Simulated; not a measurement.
# How the Au(100) surface relaxes

A slab of four planes of Au, cut to show its Au(100) face. The atoms were relaxed with PBE with D3(BJ) dispersion. Deeper planes are drawn paler.

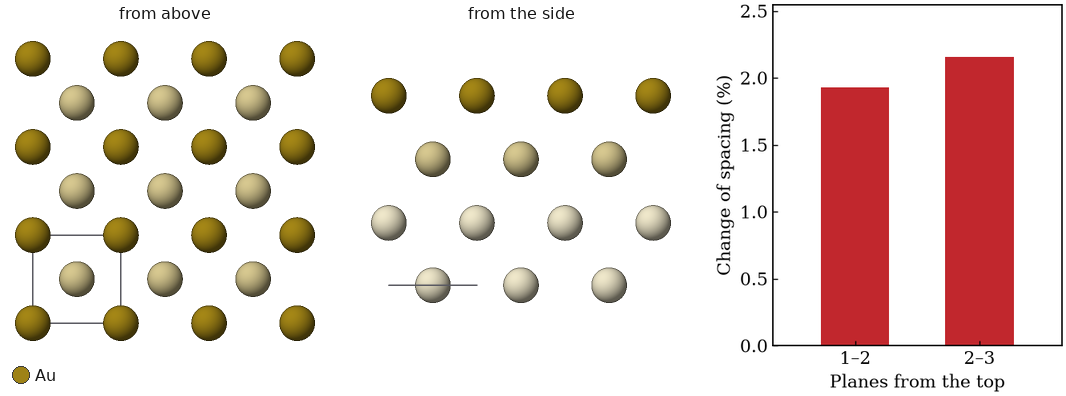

Before relaxing, all planes stood 2.040 Å apart, as in the crystal. The two lowest planes were held in place. The outermost spacing grows to 2.079 Å, by 1.9 %, and the one below it grows by 2.2 %. A surface atom has eight nearest neighbours, an atom inside the crystal twelve. The slab is thin and keeps the crystal's measured lattice constant in the plane, not the one that PBE would give, so the percentages describe this slab better than a thick crystal.

Measured cost: 3.5 s on 8 threads of Intel Xeon 6975P-C (Granite Rapids), shared host (relaxation of atoms, PBE-D3(BJ), Au, 4 atoms, k-mesh 10×10×1, cutoff 420 eV).
